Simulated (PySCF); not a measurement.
## PtSe: density-of-states run

The run: density-of-states run of PtSe (Fm-3m, 2 atoms in the cell). Method and program: Kohn-Sham DFT of a periodic cell in Gaussian orbitals, PBE, DZVP-MOLOPT-SR/GTH-PBE, no spin polarisation (PySCF 2.14.0).

The structure was built on a prototype by a generator; it need not be a known phase. Its volume is 1.08 times that of the source entry. It belongs to a series of runs on one base structure; here: volume = 1.08.

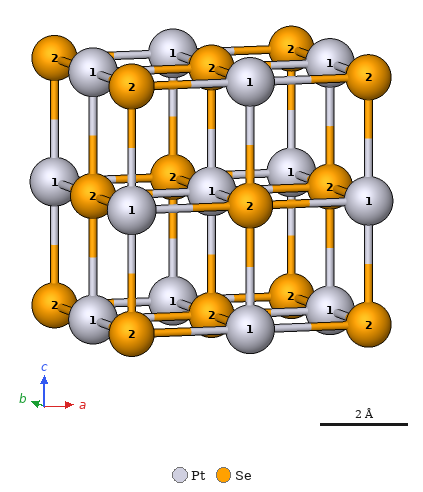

Figure 1. The input geometry (ball-and-stick view of the cell 4 times as large as that of the calculation, set on its symmetry axes, seen slightly off an axis; atoms are numbered from 1 in the order of the input). An atom can appear more than once, as a periodic image. Near neighbours in the periodic cell (some may lie outside the picture): Pt has 6 Se at 2.87 Å; Se has 6 Pt at 2.87 Å.

## Input file
```python
import json
import numpy as np
from pyscf.pbc import gto, scf, dft, df

cell = gto.Cell()
cell.basis = {'Pt': 'DZVP-MOLOPT-SR-GTH-q18', 'Se': 'DZVP-MOLOPT-SR-GTH-q6'}
cell.pseudo = {'Pt': 'GTH-PBE-q18', 'Se': 'GTH-PBE-q6'}
cell.fromfile('POSCAR', format='poscar')
cell.ke_cutoff = 108  # hartree
cell.exp_to_discard = 0.02
cell.precision = 1e-08
cell.space_group_symmetry = True
cell.symmorphic = False
cell.max_memory = 5040  # MB
cell.verbose = 4
cell.build()

res = {}
kpts = cell.make_kpts([4, 4, 4], space_group_symmetry=True, time_reversal_symmetry=True)
cell.space_group_symmetry = False  # the mesh holds the operations; no search on the supercells of the integral code
mf = dft.KRKS(cell, kpts, xc='pbe')
mf = mf.multigrid_numint()
mf = mf.smearing(sigma=0.00183747, method='fermi')  # hartree
mf.conv_tol = 1e-07
mf.max_cycle = 60

mf.kernel()
res.update(converged=bool(mf.converged), e_tot=mf.e_tot, nelec=cell.nelectron, nao=cell.nao, mesh=list(map(int, cell.mesh)), a=cell.lattice_vectors().tolist(), coords=cell.atom_coords().tolist(),
           mo_energy=[np.real(x).tolist() for x in mf.mo_energy], mo_occ=[np.real(x).tolist() for x in mf.mo_occ])
res.update(e_free=mf.e_free, e_zero=mf.e_zero)
res.update(kpts=kpts.kpts_scaled_ibz.tolist(), weights=kpts.weights_ibz.tolist())
res['parts'] = {k: float(np.real(v)) for k, v in mf.scf_summary.items() if np.isscalar(v)}
json.dump(res, open('results.json', 'w'))
if not mf.converged:
    raise SystemExit('SCF not converged')

print('levels (eV)')
for i, kp in enumerate(res['kpts'][:40]):
    print('k %7.4f %7.4f %7.4f  ' % tuple(kp), ' '.join('%.3f' % (x * 27.211386) for x in res['mo_energy'][i][:17]))

mf = mf.to_khf()  # unfold to the whole mesh
kpts = mf.kpts
# Mulliken populations
dm, s = np.asarray(mf.make_rdm1()), np.asarray(mf.get_ovlp())
sites = cell.aoslice_by_atom()[:, 2:]
tot = np.einsum('kij,kji->i', dm, s).real / len(kpts)
res['mulliken'] = [cell.atom_charge(i) - tot[a0:a1].sum() for i, (a0, a1) in enumerate(sites)]
print('Mulliken charges', np.round(res['mulliken'], 5))

# density of states, Gaussians of 0.15 eV
e = np.asarray(mf.mo_energy).real.reshape(1, -1) * 27.211386
ef = mf.get_fermi()
ef = np.max(ef) * 27.211386
x = np.arange(-15, 10.01, 0.1) + round(ef, 1)
dos = np.exp(-((x[:, None, None] - e) / 0.15) ** 2 / 2).sum(-1).T / (0.15 * np.sqrt(2 * np.pi) * len(kpts)) * 2
res.update(dos_e=x.tolist(), dos=dos.tolist())
for a, b in zip(x[::5], dos.T[::5]):
    print('%8.2f' % a, ' '.join('%9.4f' % y for y in b))
res['done'] = True
json.dump(res, open('results.json', 'w'))
```

## File POSCAR
```
PtSe
1.0
    0.0000000000      2.8711294327      2.8711294327
    2.8711294327      0.0000000000      2.8711294327
    2.8711294327      2.8711294327      0.0000000000
Pt Se
1 1
Direct
    0.5000000000      0.5000000000      0.5000000000
    0.0000000000      0.0000000000      0.0000000000
```

Launched with:
```bash
OMP_NUM_THREADS=4 python -u run.py > log
```

## Output
```
Discarded 0 diffused primitive functions, 0 contracted functions
time reversal: False
k-points in IBZ                         weights
  0:  0.000000,  0.000000,  0.000000    1/64
  1:  0.500000,  0.500000,  0.000000    3/64
  2:  0.500000,  0.500000,  0.500000    4/64
  3:  0.750000,  0.500000,  0.250000    6/64
  4:  0.750000,  0.750000,  0.000000    6/64
  5:  0.750000,  0.750000,  0.250000    24/64
  6:  0.750000,  0.750000,  0.500000    12/64
  7:  0.750000,  0.750000,  0.750000    8/64

******** <class 'pyscf.pbc.scf.smearing.SmearingKsymAdaptedKRKS'> ********
method = SmearingKsymAdaptedKRKS
initial guess = minao
damping factor = 0
level_shift factor = 0
DIIS = <class 'pyscf.scf.diis.CDIIS'>
diis_start_cycle = 1
diis_space = 8
diis_damp = 0
SCF conv_tol = 1e-07
SCF conv_tol_grad = None
SCF max_cycles = 60
direct_scf = True
direct_scf_tol = 1e-13

******** PBC SCF flags ********
N kpts (BZ) = 64
N kpts (IBZ) = 8
Exchange divergence treatment (exxdiv) = ewald
    madelung (= occupied orbital energy shift) = 0.10562936040081636
    Total energy shift due to Ewald probe charge = -1/2 * Nelec*madelung = -1.26755232481
DF object = <pyscf.pbc.df.fft.FFTDF object>
XC functionals = pbe
small_rho_cutoff = 0
Uniform grid, mesh = [37 37 37]
Set gradient conv threshold to 0.000316228
nelec by numeric integration = 23.999999999999957
init E= -126.757604841448
    sigma = 0.00183747  Optimized mu = 0.335439027217  entropy = 0.365562542128
nelec by numeric integration = 23.99999999999337
    Total E(T) = -129.397721326017  Free energy = -129.398393036221  E0 = -129.398057181119
cycle= 1 E= -129.397721326017  delta_E= -2.64  |g|= 1.62  |ddm|=   12
    sigma = 0.00183747  Optimized mu = 0.500305343524  entropy = 0.951670229271
nelec by numeric integration = 24.000000000001776
    Total E(T) = -127.142211179461  Free energy = -127.143959844957  E0 = -127.143085512209
cycle= 2 E= -127.142211179461  delta_E= 2.26  |g|= 5.77  |ddm|= 13.2
    sigma = 0.00183747  Optimized mu = 0.358763084426  entropy = 0.858167908147
nelec by numeric integration = 23.9999999999889
    Total E(T) = -129.586171423953  Free energy = -129.587748281739  E0 = -129.586959852846
cycle= 3 E= -129.586171423953  delta_E= -2.44  |g|= 0.106  |ddm|= 11.3
    sigma = 0.00183747  Optimized mu = 0.352400583042  entropy = 0.97216042115
nelec by numeric integration = 23.99999999998858
    Total E(T) = -129.58545804516  Free energy = -129.587244360769  E0 = -129.586351202965
cycle= 4 E= -129.58545804516  delta_E= 0.000713  |g|= 0.143  |ddm|= 1.65
    sigma = 0.00183747  Optimized mu = 0.352937168327  entropy = 0.887776736191
nelec by numeric integration = 23.999999999989065
    Total E(T) = -129.587236217439  Free energy = -129.588867480558  E0 = -129.588051848999
cycle= 5 E= -129.587236217439  delta_E= -0.00178  |g|= 0.00544  |ddm|= 0.39
    sigma = 0.00183747  Optimized mu = 0.353025741009  entropy = 0.884747411706
nelec by numeric integration = 23.999999999989086
    Total E(T) = -129.587243935372  Free energy = -129.588869632198  E0 = -129.588056783785
cycle= 6 E= -129.587243935372  delta_E= -7.72e-06  |g|= 0.000819  |ddm|= 0.0126
    sigma = 0.00183747  Optimized mu = 0.353003689199  entropy = 0.884443887532
nelec by numeric integration = 23.999999999989086
    Total E(T) = -129.58724454549  Free energy = -129.5888696846  E0 = -129.588057115045
cycle= 7 E= -129.58724454549  delta_E= -6.1e-07  |g|= 1.3e-05  |ddm|= 0.00374
    sigma = 0.00183747  Optimized mu = 0.353004104277  entropy = 0.884433917786
nelec by numeric integration = 23.999999999989083
    Total E(T) = -129.587244563821  Free energy = -129.588869684612  E0 = -129.588057124217
cycle= 8 E= -129.587244563821  delta_E= -1.83e-08  |g|= 4.5e-07  |ddm|= 4.43e-05
    sigma = 0.00183747  Optimized mu = 0.353004156146  entropy = 0.884434800023
nelec by numeric integration = 23.999999999989104
    Total E(T) = -129.5872445622  Free energy = -129.588869684612  E0 = -129.588057123406
Extra cycle  E= -129.5872445622  delta_E= 1.62e-09  |g|= 1.74e-06  |ddm|= 9.59e-06
converged SCF energy = -129.5872445622
levels (eV)
k  0.0000  0.0000  0.0000   -87.542 -42.447 -42.447 -42.447 -4.038 7.425 7.425 7.502 7.502 7.502 8.370 8.370 8.370 9.702 20.280 20.280 20.280
k  0.5000  0.5000  0.0000   -87.546 -42.450 -42.448 -42.448 -3.250 5.430 6.980 7.200 7.200 7.718 8.296 8.296 8.481 9.489 17.535 19.994 21.662
k  0.5000  0.5000  0.5000   -87.548 -42.451 -42.447 -42.447 -3.210 3.856 5.618 5.618 8.102 8.102 8.381 11.419 11.419 13.680 15.821 16.179 16.179
k  0.7500  0.5000  0.2500   -87.547 -42.449 -42.449 -42.448 -3.167 5.344 5.804 5.804 8.286 8.286 8.297 8.308 8.389 13.180 16.781 18.077 18.077
k  0.7500  0.7500  0.0000   -87.545 -42.449 -42.448 -42.448 -3.600 5.081 7.058 7.058 7.234 7.570 8.658 8.774 8.774 12.831 16.516 18.432 19.785
k  0.7500  0.7500  0.2500   -87.547 -42.450 -42.449 -42.448 -3.235 4.718 5.747 6.074 7.700 8.169 8.338 9.595 9.689 12.089 16.572 18.363 18.691
k  0.7500  0.7500  0.5000   -87.547 -42.450 -42.448 -42.447 -3.306 4.512 5.714 6.096 7.937 8.027 8.362 8.834 11.246 14.272 15.168 16.923 17.808
k  0.7500  0.7500  0.7500   -87.544 -42.449 -42.447 -42.447 -3.664 5.344 6.198 6.198 7.780 7.780 8.042 10.119 10.119 12.637 17.059 18.101 18.101
Mulliken charges [-0.2251  0.2251]
   -5.40    0.0000
   -4.90    0.0000
   -4.40    0.0045
   -3.90    0.3158
   -3.40    2.7065
   -2.90    0.3479
   -2.40    0.0000
   -1.90    0.0000
   -1.40    0.0000
   -0.90    0.0000
   -0.40    0.0000
    0.10    0.0000
    0.60    0.0000
    1.10    0.0000
    1.60    0.0000
    2.10    0.0000
    2.60    0.0000
    3.10    0.0000
    3.60    0.0776
    4.10    0.1120
    4.60    2.3077
    5.10    0.9055
    5.60    3.4670
    6.10    4.3416
    6.60    0.0641
    7.10    1.9015
    7.60    3.3525
    8.10    6.7753
    8.60    2.8908
    9.10    0.3276
    9.60    3.9259
   10.10    1.3748
   10.60    0.0079
   11.10    0.6917
   11.60    0.3926
   12.10    1.9900
   12.60    0.8032
   13.10    0.5379
   13.60    0.2987
   14.10    0.5243
   14.60    0.0918
   15.10    0.8999
   15.60    0.1283
   16.10    0.6620
   16.60    2.7450
   17.10    1.1963
   17.60    0.6195
   18.10    2.9413
   18.60    2.5019
   19.10    0.0486
   19.60    0.4753
```

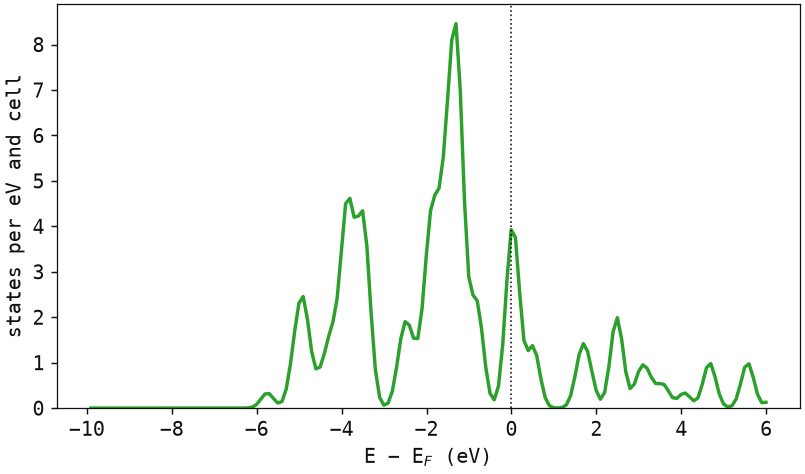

Figure 2. Density of states from the levels on the mesh of the run, whose fine structure reflects that mesh, with energies from the Fermi level of the run. At the top of the window the curve may fall because the computed bands end.

## Results in brief

```csv
quantity,value
outcome,converged
space group (tolerance 0.01 Å),Fm-3m (225)
electrons treated,24
free energy,−3526.2928 eV
total energy,−3526.2486 eV
Fermi energy,9.606 eV
gap on the k-point mesh,none (metallic)
hardware,"4 threads of Intel Xeon @ 2.50GHz (Skylake/Cascade Lake), 32 GiB of memory available, shared host"
wall time,3.1 min (CPU time 12 min)
peak memory,1.3 GiB
```

Points of doubt noted for this run: coarse mesh. Spin–orbit coupling is left out, which matters for Pt.
